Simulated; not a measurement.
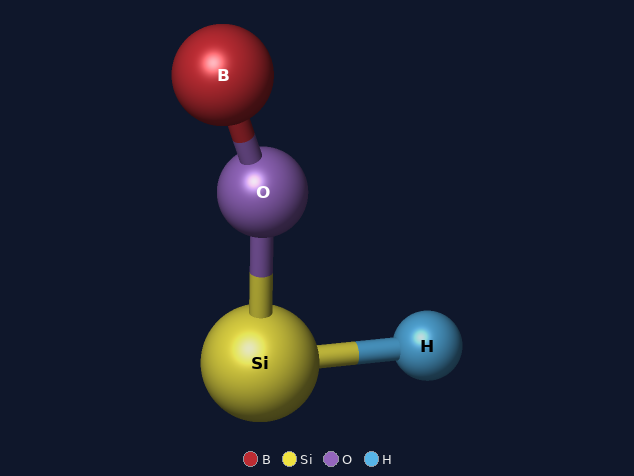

The geometry was computed by an optimisation with PBE0-D4/def2-TZVP. No frequency run is at hand to confirm it as a minimum. Level of theory: RKS PBE0-D4/def2-TZVPP.

Computed properties:

The species is BHOSi.
- HOMO energy (Kohn–Sham orbital): −6.86 eV
- LUMO energy (Kohn–Sham orbital): −3.32 eV
- HOMO–LUMO gap: 3.54 eV

The PBE0-D4/def2-TZVPP run behind this (4 atoms in its input) took 0.9 s (wall time) on 2 threads of Arm Neoverse V1. The host was shared, so the time is rough. The program was a development build.
